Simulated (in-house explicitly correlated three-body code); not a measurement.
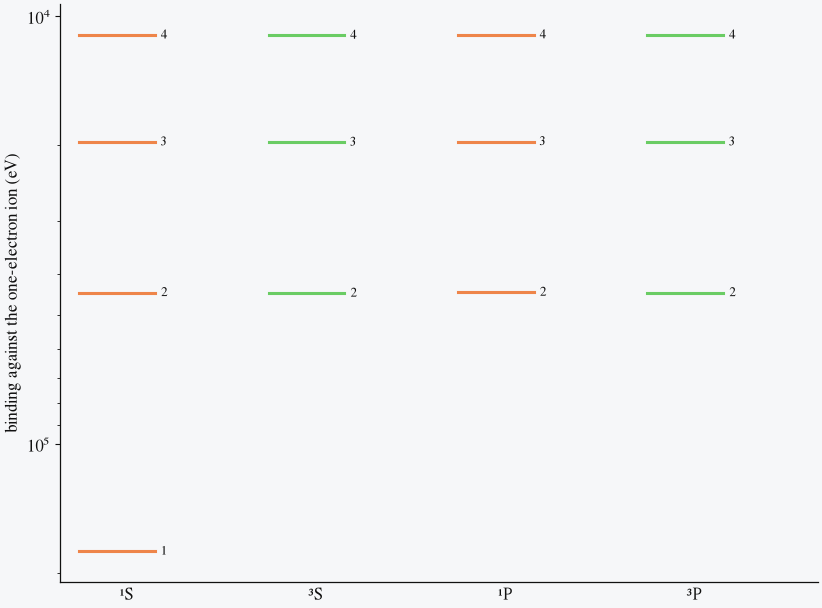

Two electrons around a point charge Z = 115 (Mc¹¹³⁺). Computed variationally in 260 exponentially correlated functions with an in-house code, non-relativistic, converged to about 10⁻⁸ of the energy. The plot shows the bound S and P states that converged, by term and principal number n, on a logarithmic scale of binding.

**How do singlets and triplets lie?**

The ground state is bound by 178.0 keV. The n = 2 states drawn run, from the deepest, 2 ³S (44.40 keV), 2 ³P (44.28 keV), 2 ¹S (44.26 keV), 2 ¹P (44.17 keV). Exchange puts 2 ³S below 2 ¹S by 135.5 eV and 2 ³P below 2 ¹P by 104.6 eV. Quantum defects n − (Z − 1)/√(2 E(binding)): 2 ³S 0.004, 2 ³P 0.002, 2 ¹S 0.001, 2 ¹P −0.001.

The run behind this took 25 s on one thread of Intel Xeon 6975P-C (Granite Rapids). The host was shared, so the time is rough.
